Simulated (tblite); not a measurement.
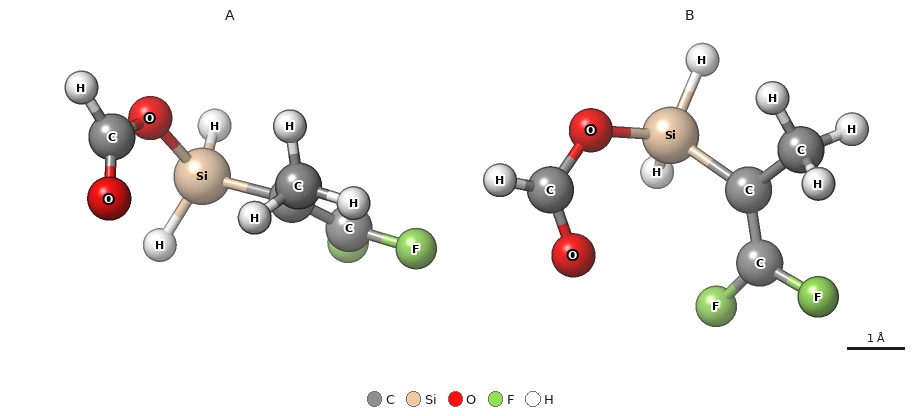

Two geometries of C4H6F2O2Si, drawn at one scale. One is the start of a relaxation, the other its converged end. Style: ball-and-stick. Shown face on.

Level of theory: tblite, GFN2-xTB geometry optimisation, gas phase. 

Question: Which geometry has the lower energy?

Answer: Structure A is the relaxed one. After 177 geometry steps the energy has fallen by 82.6 kJ/mol. An H atom moves most after the best rigid fit: 2.42 Å. By element the largest moves are H 2.42 Å, F 2.27 Å, O 1.43 Å, C 1.22 Å, Si 0.79 Å. Some distances before and after: C–O 1.258 → 1.193 Å, C–O 1.373 → 1.311 Å, C–H 1.137 → 1.089 Å, C–Si 1.853 → 1.890 Å. Bond angles that change, for instance: O–Si–H 112.5° → 98.0°, O–C–H 121.0° → 110.8°, H–Si–H 105.9° → 115.8°. Among other motions, groups turn about C–Si by about 100°, C–C by about 35°.

Time and hardware: the GFN2-xTB geometry optimisation behind this (15 atoms in its input) needed 4.2 s of wall time on one thread of Intel Xeon at 2.5 GHz, with a peak memory of 0.18 GiB. The host was shared with other jobs, which can slow a run.
